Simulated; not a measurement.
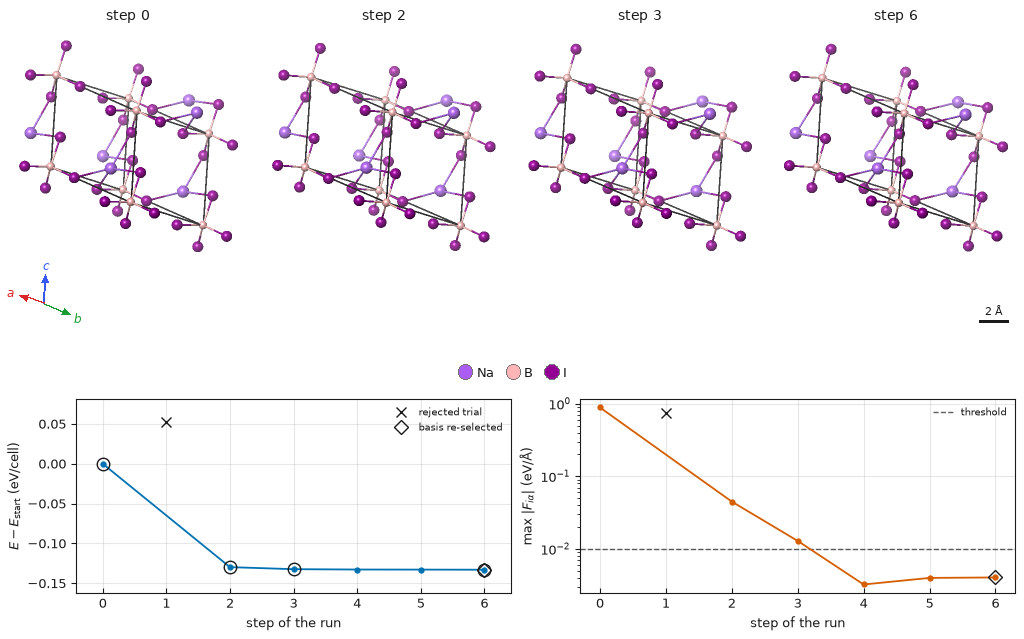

Frames of a relaxation of solid NaBI$_{4}$ (built on the BPO4-82 type type), marked on the history of the run. The picture is a ball-and-stick view of the cell of the calculation, reduced to other axes, seen from a free direction. Lengths and directions refer to the drawn axes.

Case: shaken.

All numbers below come from DFT, PBEsol, plane waves, PAW. Set-up: plane-wave cutoff 420 eV; k-point mesh 4 × 4 × 4; occupations fermi dirac; smearing width 0.05 eV; no spin polarisation; cell and atoms relaxed; force threshold 0.01 eV/Å; at most 120 steps.

**What happens along the run?**

The B atom moves most relative to the cell: 0.065 Å along [−1 0 −1]. By element the largest moves are B 0.065 Å, I 0.061 Å, Na 0.036 Å. Cell: a 6.677 → 6.819 Å (+2.1 %), b 6.722 → 6.818 Å (+1.4 %), c 6.930 → 6.824 Å (−1.5 %), α 117.4° → 117.1°, β 94.5° → 95.1°, γ 115.9° → 117.0°. Volume +0.3 %. Near-neighbour distances that change, for instance: B–I 2.126 → 2.243 Å, B–I 2.334 → 2.243 Å, I–Na 3.205 → 3.153 Å, I–Na 3.103 → 3.152 Å. Bond angles that change, for instance: I–B–I 115.9° → 112.1°, Na–I–B 99.1° → 102.2°, I–B–I 110.2° → 108.2°. The space group (tolerance 0.01 Å) goes from P1 (No. 1) to I-4 (No. 82). The energy falls by 0.133 eV per cell of the calculation in 4 accepted moves (6 points after the start). Largest force component: 0.89 eV/Å at the start, 0.004 eV/Å at the end. Pressure: −0.08 GPa at the start and 0.00 GPa at the end. The line search rejected the trial step at point 1 of the run. At 1 point the geometry stayed and the basis and grid were re-selected for the new cell (energy shift of 0.2 meV per cell of the calculation at most each time). From step 0 to 2: Na and I atoms move most (0.07 Å), volume +0.8 %, energy −0.130 eV per cell of the calculation. From step 2 to 3: I atoms move most (0.03 Å), volume −0.6 %, energy −2.6 meV per cell of the calculation. From step 3 to 6: an I atom moves most (0.05 Å), volume +0.1 %, energy −0.7 meV per cell of the calculation.

```
step  E − E(0), meV/atom  largest force component, eV/Å  pressure, GPa  volume, Å³/atom                      note
   0                0.00                         0.8871          -0.08           38.756                          
   1                8.69                         0.7451           0.38           38.895                  rejected
   2              -21.61                         0.0448           0.00           39.071                          
   3              -22.04                         0.0129           0.00           38.839                          
   4              -22.12                         0.0032           0.00           38.878                          
   5              -22.13                         0.0040           0.00           38.883                          
   6              -22.16                         0.0040           0.00           38.883  same geometry, new basis
```

The PBEsol relaxation behind this (6 atoms in its input) took 87 s of wall time on 2 threads of Arm Neoverse V2, with a peak memory of 0.64 GiB. Command: `dft run input.yaml --threads 2 --pin off --max-ram 2211MiB --backend cpu --events-out ev --progress --plain --runs-dir out`. The host was shared with other jobs. The program was a development build.
